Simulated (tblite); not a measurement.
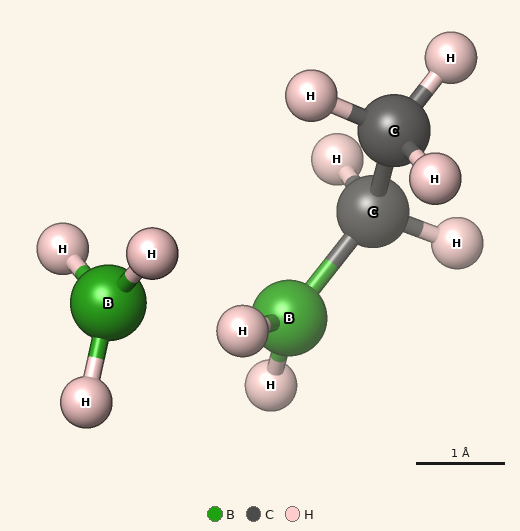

*The input geometry (ball-and-stick view, seen at a tilt).*

Saddle-point search of C$_{2}$H$_{10}$B$_{2}$

The run: saddle-point search of C$_{2}$H$_{10}$B$_{2}$ (diborane mono Et). Method and program: GFN2-xTB saddle search (eigenvector following) and harmonic vibrations, gas phase (tblite 0.8.0).

**Input**
```
{"job": {"xc": "GFN2-xTB", "basis": "xTB", "kind": "saddle"}, "charge": 0, "multiplicity": 1}
B     -0.049006     1.132952    -0.495531
C     -1.357734     0.278956    -0.557516
C     -1.444751    -0.914465     0.396116
H      0.075616     2.080029    -1.169199
H      2.409425    -0.515575    -0.683630
B      2.438887    -0.115535     0.413024
H      2.131399    -0.825315     1.290437
H      3.056655     0.846329     0.649848
H      0.831248     0.822578     0.233559
H     -1.476326    -0.084996    -1.584806
H     -2.227299     0.929085    -0.405973
H     -1.404123    -0.577194     1.428735
H     -2.373601    -1.465283     0.255345
H     -0.610389    -1.591566     0.229588
```

The first line tells a small driver script what to run in tblite; the rest is the geometry in Å.

Command:
```bash
OMP_NUM_THREADS=1 python <driver script> task.json out
```

**What the program printed**
```
step      E/eV     max force
  0    -321.32239   0.0884
  1    -321.33034   0.1057
  2    -321.33256   0.2010
  3    -321.33325   0.0718
  4    -321.33553   0.0654
  5    -321.33720   0.0849
  6    -321.33856   0.0529
  7    -321.33851   0.0673
  8    -321.33813   0.0671
  9    -321.33718   0.0909
 10    -321.33521   0.1711
 11    -321.33770   0.0208
 12    -321.33782   0.0100
 13    -321.33734   0.0830
 14    -321.33790   0.0256
 15    -321.33815   0.0149
 16    -321.33850   0.0168
 17    -321.33854   0.0331
 18    -321.33859   0.0230
 19    -321.33845   0.0363
 20    -321.33800   0.1057
 21    -321.33852   0.0057
 22    -321.33852   0.0215
 23    -321.33849   0.0032
lowest wavenumbers (cm-1): -14.7 41.4 76.4 141.0 173.8 227.8
```

**Trajectory as extended XYZ (Å, eV, eV/Å), 12 frames, from step=0 to step=23**
```
14
Properties=species:S:1:pos:R:3:forces:R:3 step=0 energy=-321.32239
B    -0.0490    1.1330   -0.4955    0.0010  -0.0130   0.0500
C    -1.3577    0.2790   -0.5575    0.0120   0.0010  -0.0150
C    -1.4448   -0.9145    0.3961   -0.0030   0.0180   0.0050
H     0.0756    2.0800   -1.1692   -0.0100  -0.0130   0.0110
H     2.4094   -0.5156   -0.6836    0.0480  -0.0440  -0.0210
B     2.4389   -0.1155    0.4130   -0.0140   0.0120   0.0020
H     2.1314   -0.8253    1.2904   -0.0640   0.0500  -0.0350
H     3.0567    0.8463    0.6498    0.0220   0.0100   0.0000
H     0.8312    0.8226    0.2336    0.0110  -0.0050   0.0000
H    -1.4763   -0.0850   -1.5848    0.0070   0.0010  -0.0210
H    -2.2273    0.9291   -0.4060    0.0040  -0.0170   0.0190
H    -1.4041   -0.5772    1.4287    0.0000  -0.0010   0.0200
H    -2.3736   -1.4653    0.2553    0.0120  -0.0010  -0.0130
H    -0.6104   -1.5916    0.2296   -0.0250   0.0000  -0.0010
14
Properties=species:S:1:pos:R:3:forces:R:3 step=2 energy=-321.33256
B    -0.0518    1.1663   -0.4898    0.0470   0.0210   0.0180
C    -1.3465    0.2937   -0.5439   -0.0030  -0.0030   0.0000
C    -1.4037   -0.9229    0.3831   -0.0010   0.0060  -0.0020
H     0.0165    2.1684   -1.0929    0.0010  -0.0670   0.0510
H     2.3760   -0.6843   -0.6224    0.0110   0.0640   0.1630
B     2.3783   -0.1261    0.4141    0.0070  -0.0620  -0.0100
H     2.0083   -0.7009    1.3727    0.0440   0.1090  -0.1630
H     3.0654    0.8167    0.5425   -0.0590  -0.0960  -0.0010
H     0.8888    0.8055    0.1442   -0.0550   0.0230  -0.0560
H    -1.4498   -0.0527   -1.5805    0.0010   0.0030  -0.0010
H    -2.2355    0.9136   -0.3812    0.0130  -0.0120   0.0050
H    -1.3797   -0.6075    1.4236    0.0010  -0.0040  -0.0020
H    -2.3158   -1.4963    0.2230    0.0110   0.0080  -0.0040
H    -0.5506   -1.5735    0.2074   -0.0190   0.0090   0.0030
14
Properties=species:S:1:pos:R:3:forces:R:3 step=4 energy=-321.33553
B    -0.0502    1.1507   -0.5072    0.0300   0.0030   0.0160
C    -1.3555    0.2932   -0.5412    0.0020   0.0000   0.0010
C    -1.4142   -0.9221    0.3868    0.0000   0.0030   0.0010
H     0.0183    2.1520   -1.1079    0.0010  -0.0240   0.0230
H     2.4491   -0.6508   -0.6238    0.0070   0.0160   0.0630
B     2.3948   -0.1168    0.4187   -0.0050  -0.0370  -0.0190
H     1.9971   -0.7161    1.3437    0.0050   0.0350  -0.0490
H     3.0545    0.8319    0.5994   -0.0040  -0.0080  -0.0010
H     0.8980    0.7804    0.1068   -0.0350   0.0130  -0.0360
H    -1.4791   -0.0514   -1.5763    0.0010   0.0020   0.0010
H    -2.2339    0.9237   -0.3645    0.0060  -0.0060   0.0040
H    -1.3655   -0.6077    1.4268    0.0000  -0.0020  -0.0030
H    -2.3379   -1.4804    0.2433    0.0040   0.0000  -0.0020
H    -0.5755   -1.5866    0.1955   -0.0090   0.0050   0.0010
14
Properties=species:S:1:pos:R:3:forces:R:3 step=6 energy=-321.33856
B    -0.0538    1.1362   -0.5405    0.0110  -0.0050   0.0070
C    -1.3770    0.3054   -0.5309   -0.0050   0.0050  -0.0070
C    -1.4192   -0.9298    0.3713    0.0030  -0.0070   0.0060
H    -0.0027    2.1632   -1.0965    0.0020  -0.0100   0.0090
H     2.5497   -0.7051   -0.5562   -0.0030   0.0240   0.0470
B     2.4209   -0.1109    0.4457    0.0060  -0.0160  -0.0170
H     1.9770   -0.6616    1.3783    0.0040   0.0120  -0.0220
H     3.0483    0.8631    0.6099   -0.0120  -0.0180  -0.0080
H     0.9248    0.7201   -0.0105   -0.0240   0.0080  -0.0180
H    -1.5495   -0.0138   -1.5681    0.0030   0.0080   0.0200
H    -2.2362    0.9463   -0.3026    0.0200  -0.0140  -0.0040
H    -1.3258   -0.6393    1.4157   -0.0010  -0.0080  -0.0200
H    -2.3572   -1.4702    0.2508    0.0150   0.0050   0.0040
H    -0.5993   -1.6038    0.1339   -0.0190   0.0150   0.0040
14
Properties=species:S:1:pos:R:3:forces:R:3 step=8 energy=-321.33813
B    -0.0440    1.0981   -0.5659   -0.0200   0.0010  -0.0060
C    -1.3899    0.3056   -0.5249   -0.0040   0.0050  -0.0050
C    -1.4499   -0.9305    0.3750    0.0020  -0.0120   0.0030
H     0.0224    2.1233   -1.1223   -0.0040   0.0040  -0.0030
H     2.6742   -0.6351   -0.5587   -0.0040   0.0150   0.0310
B     2.4558   -0.0881    0.4536    0.0130   0.0120   0.0040
H     1.9933   -0.6991    1.3387    0.0160   0.0220  -0.0210
H     3.0137    0.9160    0.6860   -0.0350  -0.0560  -0.0120
H     0.9344    0.6586   -0.0602    0.0170  -0.0060   0.0080
H    -1.5993   -0.0044   -1.5575    0.0010   0.0050   0.0040
H    -2.2219    0.9724   -0.2730    0.0090  -0.0070  -0.0020
H    -1.3198   -0.6466    1.4169    0.0010  -0.0070  -0.0100
H    -2.4087   -1.4389    0.2778    0.0230   0.0100   0.0030
H    -0.6603   -1.6314    0.1145   -0.0150   0.0150   0.0050
14
Properties=species:S:1:pos:R:3:forces:R:3 step=10 energy=-321.33521
B    -0.0322    1.0556   -0.5881   -0.0590   0.0090  -0.0220
C    -1.4007    0.3016   -0.5238   -0.0540   0.0300  -0.0490
C    -1.4849   -0.9294    0.3811    0.0070  -0.0890   0.0500
H     0.0564    2.0688   -1.1639   -0.0080  -0.0060  -0.0020
H     2.7876   -0.5287   -0.5728   -0.0080   0.0090   0.0260
B     2.4923   -0.0622    0.4598    0.0130   0.0040   0.0080
H     2.0394   -0.7569    1.2863    0.0120   0.0270  -0.0220
H     2.9688    0.9608    0.7742   -0.0310  -0.0500  -0.0110
H     0.9373    0.6055   -0.0773    0.0330  -0.0150   0.0190
H    -1.6462   -0.0034   -1.5525    0.0210   0.0360   0.0800
H    -2.2048    0.9997   -0.2535    0.0700  -0.0630  -0.0260
H    -1.3099   -0.6473    1.4208   -0.0240  -0.0570  -0.1280
H    -2.4712   -1.3966    0.3127    0.1460   0.0510   0.0240
H    -0.7319   -1.6675    0.0969   -0.1170   0.1140   0.0510
14
Properties=species:S:1:pos:R:3:forces:R:3 step=12 energy=-321.33782
B    -0.0438    1.0965   -0.5680    0.0000   0.0000  -0.0010
C    -1.3881    0.3019   -0.5282   -0.0020   0.0000  -0.0020
C    -1.4535   -0.9192    0.3916    0.0010   0.0000   0.0010
H     0.0224    2.1214   -1.1252   -0.0010  -0.0010   0.0000
H     2.7071   -0.5796   -0.5914   -0.0030   0.0020   0.0090
B     2.4556   -0.0930    0.4427    0.0010  -0.0010   0.0020
H     1.9905   -0.7597    1.2839    0.0010   0.0070  -0.0050
H     2.9855    0.9064    0.7405   -0.0040  -0.0090  -0.0020
H     0.9350    0.6558   -0.0617   -0.0010   0.0020  -0.0020
H    -1.5800   -0.0270   -1.5585    0.0000   0.0020   0.0040
H    -2.2269    0.9679   -0.2998    0.0030  -0.0030   0.0010
H    -1.3375   -0.6176    1.4300    0.0010  -0.0030  -0.0050
H    -2.4083   -1.4333    0.2914    0.0050   0.0010   0.0010
H    -0.6580   -1.6203    0.1526   -0.0010   0.0030  -0.0010
14
Properties=species:S:1:pos:R:3:forces:R:3 step=14 energy=-321.33790
B    -0.0465    1.1067   -0.5621   -0.0030   0.0010  -0.0020
C    -1.3849    0.3019   -0.5293   -0.0040   0.0020  -0.0050
C    -1.4460   -0.9182    0.3923    0.0020  -0.0060   0.0040
H     0.0143    2.1349   -1.1141   -0.0010  -0.0040   0.0010
H     2.6820   -0.5983   -0.5933   -0.0050   0.0070   0.0200
B     2.4471   -0.0997    0.4396    0.0060   0.0020   0.0020
H     1.9798   -0.7530    1.2905    0.0060   0.0120  -0.0120
H     2.9953    0.8943    0.7249   -0.0110  -0.0220  -0.0070
H     0.9341    0.6690   -0.0567   -0.0010   0.0020  -0.0010
H    -1.5653   -0.0311   -1.5605    0.0010   0.0040   0.0090
H    -2.2320    0.9604   -0.3089    0.0080  -0.0060   0.0000
H    -1.3439   -0.6130    1.4314    0.0000  -0.0060  -0.0120
H    -2.3942   -1.4431    0.2835    0.0120   0.0050   0.0030
H    -0.6400   -1.6107    0.1628   -0.0100   0.0080   0.0010
14
Properties=species:S:1:pos:R:3:forces:R:3 step=16 energy=-321.33850
B    -0.0475    1.1117   -0.5766   -0.0030   0.0000  -0.0010
C    -1.3853    0.3067   -0.5268   -0.0070   0.0020  -0.0050
C    -1.4271   -0.9240    0.3815    0.0040  -0.0040   0.0050
H     0.0077    2.1361   -1.1360    0.0000  -0.0010   0.0000
H     2.6648   -0.6308   -0.5627   -0.0020   0.0000   0.0050
B     2.4319   -0.1025    0.4550    0.0000  -0.0020   0.0000
H     1.9490   -0.7257    1.3188    0.0010   0.0030  -0.0020
H     2.9940    0.8885    0.7184    0.0000  -0.0010  -0.0020
H     0.9365    0.6794   -0.0732    0.0000   0.0000   0.0000
H    -1.5939   -0.0120   -1.5572    0.0010   0.0040   0.0130
H    -2.2242    0.9655   -0.2764    0.0100  -0.0070  -0.0020
H    -1.2958   -0.6322    1.4212   -0.0010  -0.0050  -0.0160
H    -2.3798   -1.4440    0.2916    0.0090   0.0020   0.0020
H    -0.6302   -1.6167    0.1222   -0.0110   0.0090   0.0030
14
Properties=species:S:1:pos:R:3:forces:R:3 step=18 energy=-321.33859
B    -0.0430    1.0946   -0.6092   -0.0070  -0.0010  -0.0010
C    -1.3926    0.3123   -0.5203   -0.0100   0.0060  -0.0130
C    -1.4228   -0.9296    0.3729    0.0030  -0.0050   0.0060
H     0.0166    2.1078   -1.1884   -0.0010  -0.0020   0.0020
H     2.7157   -0.6127   -0.5337   -0.0050   0.0050   0.0130
B     2.4333   -0.0934    0.4765    0.0040  -0.0010  -0.0040
H     1.9292   -0.7294    1.3186    0.0030   0.0040  -0.0040
H     2.9642    0.9081    0.7652   -0.0040  -0.0070  -0.0050
H     0.9428    0.6597   -0.1117   -0.0010   0.0000   0.0010
H    -1.6564    0.0146   -1.5443    0.0050   0.0070   0.0210
H    -2.2037    0.9871   -0.2226    0.0180  -0.0130  -0.0060
H    -1.2391   -0.6557    1.4095   -0.0020  -0.0050  -0.0170
H    -2.3901   -1.4271    0.3181    0.0100   0.0030   0.0020
H    -0.6542   -1.6363    0.0694   -0.0130   0.0100   0.0040
14
Properties=species:S:1:pos:R:3:forces:R:3 step=20 energy=-321.33800
B    -0.0355    1.0697   -0.6437   -0.0280   0.0000  -0.0050
C    -1.3998    0.3176   -0.5134   -0.0590   0.0310  -0.0470
C    -1.4241   -0.9369    0.3627    0.0070   0.0190  -0.0110
H     0.0341    2.0653   -1.2523   -0.0020  -0.0070   0.0060
H     2.7717   -0.5807   -0.5049   -0.0050   0.0050   0.0110
B     2.4384   -0.0788    0.4984    0.0070  -0.0040  -0.0140
H     1.9233   -0.7363    1.3162   -0.0060  -0.0050   0.0050
H     2.9288    0.9345    0.8143    0.0010   0.0040  -0.0030
H     0.9481    0.6355   -0.1413   -0.0030  -0.0010   0.0010
H    -1.7295    0.0473   -1.5282    0.0330   0.0260   0.0970
H    -2.1732    1.0147   -0.1607    0.0710  -0.0650  -0.0370
H    -1.1895   -0.6848    1.3939    0.0050   0.0050   0.0010
H    -2.4044   -1.4087    0.3421   -0.0220  -0.0100   0.0020
H    -0.6885   -1.6585    0.0169    0.0010   0.0020  -0.0070
14
Properties=species:S:1:pos:R:3:forces:R:3 step=23 energy=-321.33849
B    -0.0372    1.0749   -0.6354   -0.0010   0.0000   0.0000
C    -1.3965    0.3142   -0.5175   -0.0010   0.0010  -0.0010
C    -1.4248   -0.9334    0.3678    0.0000  -0.0010   0.0010
H     0.0299    2.0743   -1.2372    0.0000   0.0000   0.0000
H     2.7644   -0.5730   -0.5176   -0.0010   0.0000   0.0020
B     2.4363   -0.0817    0.4921    0.0000   0.0000   0.0000
H     1.9235   -0.7475    1.3052    0.0000   0.0020   0.0000
H     2.9299    0.9277    0.8164    0.0000  -0.0010  -0.0020
H     0.9460    0.6422   -0.1311    0.0000   0.0000   0.0000
H    -1.7052    0.0327   -1.5323    0.0000   0.0010   0.0020
H    -2.1793    1.0053   -0.1849    0.0010  -0.0010   0.0000
H    -1.1892   -0.6737    1.3970    0.0000  -0.0010  -0.0030
H    -2.4070   -1.4030    0.3507    0.0020   0.0000   0.0000
H    -0.6909   -1.6591    0.0268   -0.0020   0.0010   0.0000
```

**Results in brief**

| quantity | value |
| --- | --- |
| outcome | converged |
| total energy | −321.3385 eV |
| point group | C1 |
| hardware | 1 CPU thread, shared host |
| wall time | 1.7 s |
| peak memory | 0.19 GiB |

Hardware: one thread of Arm Neoverse V2. The machine was shared with other jobs.
